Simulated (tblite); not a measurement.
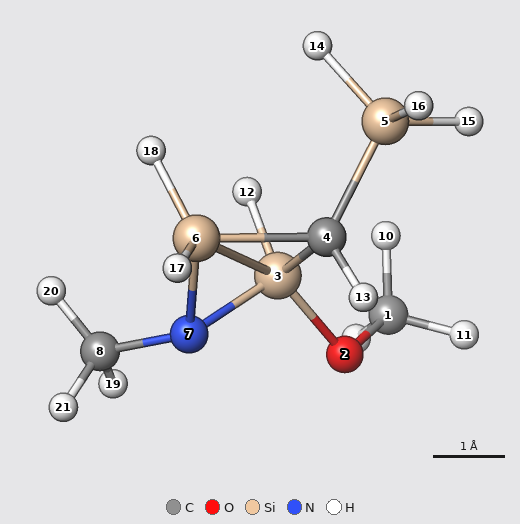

*The structure as given in the input (ball-and-stick view, seen at a tilt; atoms are numbered from 1 in the order of the input).*

**C3H13NOSi3: geometry relaxation (part 1 of 3)**

System: C3H13NOSi3.
Method: GFN2-xTB geometry optimisation, gas phase (tblite 0.8.0).

It belongs to a series of runs on one base structure; here: H on Si replaced by OCH3.

Log
```
step      E/eV     max force
  0    -687.05141    2.356
  1    -687.35460    1.406
  2    -687.46617    0.849
  3    -687.53885    0.555
  4    -687.60011    0.529
  5    -687.63902    0.611
  6    -687.67415    0.519
  7    -687.71097    0.497
  8    -687.74734    0.487
  9    -687.77237    0.391
 10    -687.78937    0.271
 11    -687.80194    0.287
 12    -687.81624    0.286
 13    -687.83360    0.333
 14    -687.85041    0.286
 15    -687.86505    0.313
 16    -687.87975    0.282
 17    -687.89531    0.305
 18    -687.91181    0.315
 19    -687.92822    0.300
 20    -687.94274    0.319
 21    -687.95527    0.280
 22    -687.96503    0.180
 23    -687.97263    0.277
 24    -687.98091    0.345
 25    -687.98878    0.270
 26    -687.99469    0.213
 27    -687.99944    0.172
 28    -688.00382    0.181
 29    -688.00837    0.169
 30    -688.01265    0.153
 31    -688.01573    0.106
 32    -688.01808    0.102
 33    -688.02059    0.126
 34    -688.02329    0.129
 35    -688.02573    0.111
 36    -688.02772    0.090
 37    -688.02952    0.096
 38    -688.03171    0.129
 39    -688.03553    0.131
 40    -688.03842    0.127
 41    -688.04102    0.152
 42    -688.04365    0.125
 43    -688.04623    0.144
 44    -688.04855    0.124
 45    -688.05070    0.095
 46    -688.05264    0.107
 47    -688.05447    0.087
 48    -688.05609    0.097
 49    -688.05728    0.070
 50    -688.05820    0.067
 51    -688.05910    0.078
 52    -688.06015    0.085
 53    -688.06139    0.079
 54    -688.06251    0.061
 55    -688.06324    0.050
 56    -688.06370    0.052
 57    -688.06419    0.053
 58    -688.06490    0.052
 59    -688.06583    0.090
 60    -688.06671    0.075
 61    -688.06744    0.070
 62    -688.06808    0.068
 63    -688.06907    0.059
 64    -688.07019    0.091
 65    -688.07165    0.090
 66    -688.07296    0.082
 67    -688.07414    0.083
 68    -688.07538    0.082
 69    -688.07687    0.108
 70    -688.07817    0.091
 71    -688.07897    0.060
 72    -688.07945    0.062
 73    -688.07997    0.058
 74    -688.08066    0.079
 75    -688.08143    0.078
 76    -688.08217    0.059
 77    -688.08288    0.064
 78    -688.08364    0.073
 79    -688.08433    0.053
 80    -688.08477    0.039
 81    -688.08504    0.052
 82    -688.08534    0.057
 83    -688.08592    0.074
 84    -688.08686    0.072
 85    -688.08769    0.066
 86    -688.08829    0.049
 87    -688.08864    0.043
 88    -688.08894    0.037
 89    -688.08923    0.042
 90    -688.08955    0.049
 91    -688.08999    0.050
 92    -688.09061    0.059
 93    -688.09134    0.059
 94    -688.09201    0.058
 95    -688.09253    0.064
 96    -688.09293    0.054
 97    -688.09322    0.038
 98    -688.09346    0.032
 99    -688.09363    0.035
100    -688.09378    0.034
101    -688.09402    0.043
102    -688.09426    0.029
103    -688.09444    0.026
104    -688.09456    0.025
105    -688.09470    0.027
106    -688.09487    0.026
107    -688.09502    0.023
108    -688.09513    0.026
109    -688.09524    0.025
110    -688.09538    0.022
111    -688.09556    0.030
112    -688.09573    0.027
113    -688.09582    0.017
114    -688.09586    0.013
115    -688.09590    0.013
116    -688.09595    0.018
117    -688.09601    0.018
118    -688.09609    0.021
119    -688.09619    0.025
120    -688.09632    0.028
121    -688.09646    0.030
122    -688.09659    0.027
123    -688.09672    0.027
124    -688.09693    0.031
125    -688.09722    0.035
126    -688.09756    0.044
127    -688.09785    0.032
128    -688.09805    0.029
129    -688.09812    0.067
130    -688.09834    0.029
131    -688.09852    0.024
132    -688.09884    0.023
133    -688.09892    0.021
134    -688.09908    0.025
135    -688.09923    0.025
136    -688.09937    0.034
137    -688.09948    0.032
138    -688.09958    0.023
139    -688.09968    0.027
140    -688.09979    0.031
141    -688.09995    0.047
142    -688.10019    0.048
143    -688.10043    0.030
144    -688.10059    0.024
145    -688.10068    0.019
146    -688.10075    0.025
147    -688.10083    0.021
148    -688.10092    0.018
149    -688.10100    0.017
150    -688.10106    0.019
151    -688.10114    0.020
152    -688.10122    0.019
153    -688.10130    0.022
154    -688.10138    0.024
155    -688.10144    0.020
156    -688.10150    0.021
157    -688.10155    0.017
158    -688.10158    0.011
159    -688.10160    0.010
160    -688.10162    0.010
```

Trajectory as extended XYZ (Å, eV, eV/Å), 23 of the 161 frames kept, from step=0 to step=160
```
21
Properties=species:S:1:pos:R:3:forces:R:3 step=0 energy=-687.05141
C     2.9458   -0.6443    0.0733    0.5790   0.7900  -0.0380
O     1.7880   -0.9358    0.7923   -1.2570   0.2810  -1.5880
Si    0.3953   -0.3550    0.0442    0.9100  -0.8250   2.0110
C    -0.4339    1.1086    0.9011    0.0010  -0.6210   1.0540
Si   -0.1213    2.7569    0.1702   -0.0790   1.3880   0.2820
Si   -1.9805    0.2123    0.3026   -0.5770  -0.1880   1.3360
N    -1.0323   -1.2733    0.5628    0.2380   1.6610  -1.5770
C    -1.3921   -2.4229   -0.1879   -0.4740  -2.0190   1.0020
H     3.3804   -1.5335   -0.4282   -0.2890   0.3990   0.4370
H     2.7476    0.1397   -0.6978    0.3330  -0.6180   0.4200
H     3.6546   -0.1976    0.7961   -0.0230  -0.4020  -0.3840
H     0.4899   -0.0722   -1.3853    0.2390  -0.2630  -0.0980
H    -0.3717    1.0311    2.0288    0.0670   0.2410  -1.3070
H    -0.6581    2.8192   -1.1964    0.1700   0.0510   0.0030
H     1.3053    3.0794    0.2369    0.0800   0.0620  -0.1590
H    -0.8504    3.7515    0.9971    0.1300  -0.0720  -0.2360
H    -3.1126    0.3214    1.2263   -0.0180  -0.1850  -0.2780
H    -2.2522    0.5362   -1.0930   -0.2010  -0.1410  -0.0370
H    -0.4847   -3.0446   -0.3302   -0.6020   0.2480  -0.3110
H    -1.9413   -2.2317   -1.1172    0.4400  -0.0060  -0.0100
H    -2.0847   -3.0285    0.4587    0.3340   0.2200  -0.5220
21
Properties=species:S:1:pos:R:3:forces:R:3 step=7 energy=-687.71097
C     2.9858   -0.6190    0.0661    0.0500  -0.1450  -0.0030
O     1.7806   -0.9941    0.6757    0.0130   0.2850  -0.1150
Si    0.4103   -0.3430    0.1036   -0.0060  -0.1800   0.2600
C    -0.4528    1.1407    0.8981   -0.0240  -0.1410   0.1490
Si   -0.1187    2.8408    0.2009   -0.0830   0.1440   0.0890
Si   -2.0447    0.2402    0.3877   -0.0610  -0.2040   0.2220
N    -1.0634   -1.2110    0.3813    0.0110  -0.1040   0.1950
C    -1.4202   -2.4922   -0.1755   -0.0200  -0.0310  -0.0750
H     3.3966   -1.5228   -0.3858    0.2070   0.0700  -0.0640
H     2.8280    0.1387   -0.7150    0.1470  -0.2160   0.2700
H     3.6878   -0.2324    0.8147   -0.2260  -0.0710  -0.0810
H     0.5634   -0.1356   -1.3240    0.1950   0.0980  -0.4470
H    -0.3387    1.1041    1.9819    0.0050   0.1400  -0.0600
H    -0.6066    2.8518   -1.1772    0.0290   0.1400  -0.0960
H     1.3229    3.1138    0.2054    0.0090   0.1130   0.0270
H    -0.8657    3.8228    1.0025    0.1180   0.0340  -0.0840
H    -3.2213    0.2639    1.2493    0.0560  -0.1320  -0.0330
H    -2.3239    0.5107   -1.0168   -0.3260   0.1670  -0.1050
H    -0.5233   -3.0880   -0.3606   -0.0970   0.0450   0.1860
H    -1.9019   -2.3197   -1.1406   -0.1920  -0.2570  -0.0600
H    -2.1031   -3.0528    0.4825    0.1950   0.2450  -0.1750
21
Properties=species:S:1:pos:R:3:forces:R:3 step=15 energy=-687.86505
C     3.0342   -0.6652    0.0814    0.0200   0.0620  -0.0230
O     1.7797   -0.9844    0.6098    0.0590  -0.1540   0.0340
Si    0.4085   -0.3280    0.0413    0.0920  -0.0610   0.1270
C    -0.4766    1.1383    0.8794   -0.0450   0.0900  -0.0520
Si   -0.1375    2.8605    0.1976    0.0030   0.1900  -0.0470
Si   -2.0822    0.2001    0.4258   -0.0730   0.1440   0.0250
N    -1.0675   -1.2112    0.2866   -0.0360   0.0550   0.0850
C    -1.4368   -2.5172   -0.1905    0.0120  -0.0290  -0.0480
H     3.5048   -1.5412   -0.3747   -0.1390  -0.0880   0.1760
H     2.9453    0.0963   -0.6935    0.0680   0.0850   0.0140
H     3.6736   -0.2877    0.8814   -0.0300  -0.0330   0.0010
H     0.6736   -0.1172   -1.3789   -0.0410   0.1550  -0.2690
H    -0.3282    1.1879    1.9612   -0.0040  -0.1900  -0.1170
H    -0.5598    2.9710   -1.1970   -0.0550  -0.0110  -0.0740
H     1.2928    3.1971    0.2319    0.0580  -0.0680   0.0460
H    -0.8153    3.9052    0.9784   -0.0550  -0.0850   0.0130
H    -3.2525    0.1157    1.2916    0.1100  -0.1330   0.1700
H    -2.5623    0.5842   -0.9035   -0.0630   0.0800  -0.0810
H    -0.5343   -3.1126   -0.3069   -0.0510  -0.1310   0.0590
H    -1.9380   -2.4564   -1.1605    0.0120   0.0150  -0.1000
H    -2.1304   -3.0183    0.4933    0.1600   0.1080   0.0630
21
Properties=species:S:1:pos:R:3:forces:R:3 step=22 energy=-687.96503
C     3.0562   -0.6971    0.1183   -0.0280  -0.0190   0.0170
O     1.7617   -1.0004    0.5424   -0.1210  -0.0080   0.1130
Si    0.4214   -0.3045   -0.0504   -0.0180   0.1230  -0.0760
C    -0.4855    1.1543    0.7849   -0.1150   0.0700   0.0120
Si   -0.1462    2.9037    0.1552   -0.0040   0.0150   0.0740
Si   -2.1114    0.2051    0.4145    0.0290   0.0030   0.0020
N    -1.0580   -1.1744    0.1909   -0.0060   0.0180  -0.0420
C    -1.4284   -2.5095   -0.1911   -0.0220  -0.0920   0.0070
H     3.5137   -1.6013   -0.2784    0.0610  -0.0960  -0.0590
H     3.0534    0.0729   -0.6504    0.0170   0.0270  -0.1030
H     3.6546   -0.3402    0.9558   -0.0620  -0.0020   0.1490
H     0.6965   -0.0098   -1.4624    0.0000   0.0120  -0.1080
H    -0.3317    1.1328    1.8660    0.0790   0.0690  -0.0540
H    -0.5615    3.0643   -1.2475    0.0600  -0.0270   0.1210
H     1.2894    3.2133    0.2888   -0.0230  -0.0560  -0.0870
H    -0.8231    3.9210    0.9734   -0.0930  -0.0730  -0.0250
H    -3.1406   -0.0851    1.4210    0.1550   0.0310  -0.0230
H    -2.7769    0.6909   -0.8113    0.0940  -0.0990   0.1180
H    -0.5593   -3.1598   -0.2410    0.1650   0.0680  -0.0170
H    -1.9212   -2.5202   -1.1663   -0.0400  -0.0220  -0.0670
H    -2.1119   -2.9391    0.5419   -0.1270   0.0590   0.0460
21
Properties=species:S:1:pos:R:3:forces:R:3 step=29 energy=-688.00837
C     3.0471   -0.7258    0.1506   -0.0410  -0.0230   0.0260
O     1.7217   -0.9819    0.4999   -0.1470  -0.0300  -0.0360
Si    0.4186   -0.2593   -0.1408   -0.0550   0.0520  -0.1510
C    -0.4992    1.1753    0.7335    0.1230  -0.0600   0.0350
Si   -0.1576    2.9358    0.1613   -0.0250  -0.0700  -0.0380
Si   -2.1087    0.1958    0.4274    0.0380   0.0120  -0.0150
N    -1.0484   -1.1505    0.0981   -0.0100   0.0560  -0.0160
C    -1.4221   -2.5079   -0.1988    0.0300   0.0690  -0.0160
H     3.5069   -1.6424   -0.2161    0.0130  -0.1280  -0.0070
H     3.1201    0.0323   -0.6270    0.0050   0.0780  -0.0300
H     3.5869   -0.3890    1.0339    0.0480   0.0580   0.0750
H     0.7107    0.0549   -1.5545   -0.0100  -0.0440   0.0920
H    -0.2909    1.1386    1.8029    0.0460   0.0090   0.0690
H    -0.5371    3.1077   -1.2400   -0.0240   0.0330  -0.0710
H     1.2870    3.1972    0.2784   -0.0390   0.0590   0.0230
H    -0.8917    3.9094    0.9760    0.0030   0.0070   0.0210
H    -3.0128   -0.1834    1.5103   -0.0280   0.0600   0.0490
H    -2.8637    0.7026   -0.7262    0.0190  -0.0710   0.0320
H    -0.5393   -3.1438   -0.2000    0.0000  -0.0230   0.0190
H    -1.9129   -2.5859   -1.1744    0.0180  -0.0090  -0.0340
H    -2.1236   -2.8628    0.5599    0.0340  -0.0360  -0.0270
21
Properties=species:S:1:pos:R:3:forces:R:3 step=36 energy=-688.02772
C     3.0250   -0.7485    0.1707   -0.0030   0.0090   0.0000
O     1.6814   -0.9880    0.4581    0.0260  -0.0400   0.0120
Si    0.4069   -0.2366   -0.1993    0.0330  -0.0410  -0.0050
C    -0.4729    1.1774    0.7385    0.0050  -0.0310  -0.0660
Si   -0.1765    2.9368    0.1459    0.0090   0.0070   0.0090
Si   -2.0918    0.2051    0.4595   -0.0010  -0.0690  -0.0240
N    -1.0511   -1.1326    0.0523    0.0280   0.0040   0.0380
C    -1.4094   -2.4992   -0.2170    0.0180   0.0490   0.0100
H     3.4809   -1.6811   -0.1714    0.0230   0.0470   0.0250
H     3.1406    0.0147   -0.5999    0.0000  -0.0380  -0.0600
H     3.5381   -0.4006    1.0701   -0.0420  -0.0660   0.0410
H     0.7127    0.0713   -1.6062   -0.0210   0.0040   0.0450
H    -0.2286    1.1372    1.8027    0.0310   0.0090  -0.0570
H    -0.5431    3.1309   -1.2592   -0.0330  -0.0190   0.0060
H     1.2589    3.2256    0.2801    0.0200   0.0700   0.0000
H    -0.9210    3.8858    0.9777   -0.0360   0.0430   0.0070
H    -2.9609   -0.1656    1.5716   -0.0370   0.0420   0.0710
H    -2.8773    0.6650   -0.6885   -0.0240   0.0370   0.0130
H    -0.5228   -3.1311   -0.1818   -0.0020   0.0260  -0.0400
H    -1.8876   -2.6091   -1.1975    0.0340  -0.0100   0.0230
H    -2.1103   -2.8405    0.5478   -0.0270  -0.0320  -0.0510
21
Properties=species:S:1:pos:R:3:forces:R:3 step=44 energy=-688.04855
C     3.0069   -0.7895    0.1967   -0.0310  -0.0240   0.0220
O     1.6503   -1.0463    0.4040    0.0780  -0.0010  -0.0670
Si    0.4069   -0.2415   -0.2480    0.0150  -0.0040  -0.0220
C    -0.4413    1.1807    0.6947    0.0030   0.0310   0.0280
Si   -0.1979    2.9582    0.1301   -0.0150   0.0380   0.0010
Si   -2.0760    0.2060    0.5056    0.0040  -0.0180  -0.0360
N    -1.0500   -1.1260    0.0457   -0.0240  -0.0110  -0.0090
C    -1.3866   -2.4940   -0.2425   -0.0140   0.0250   0.0150
H     3.4915   -1.7217   -0.1053    0.0220   0.0520   0.0200
H     3.1631   -0.0344   -0.5797   -0.0100  -0.0840   0.0910
H     3.4498   -0.4392    1.1336    0.0030  -0.0050  -0.0750
H     0.7038    0.0892   -1.6474    0.0110  -0.0440  -0.0220
H    -0.1368    1.1295    1.7409   -0.0200   0.0470   0.0680
H    -0.5867    3.1426   -1.2710    0.0070  -0.0070   0.0140
H     1.2163    3.3359    0.2874    0.0030  -0.0100  -0.0430
H    -0.9711    3.8802    0.9686   -0.0650   0.0060   0.0070
H    -2.9057   -0.0930    1.6745    0.0580  -0.0120  -0.0020
H    -2.9186    0.6504   -0.6082   -0.0140   0.0380   0.0080
H    -0.4872   -3.1064   -0.1826   -0.0420  -0.0130  -0.0220
H    -1.8316   -2.6169   -1.2383    0.0490   0.0560   0.0330
H    -2.1079   -2.8470    0.4954   -0.0190  -0.0600  -0.0070
```

The GFN2-xTB geometry optimisation behind this (21 atoms in its input) took 1.8 s (wall time) on one thread of Arm Neoverse V1, with a peak memory of 0.18 GiB. The host was shared with other jobs.
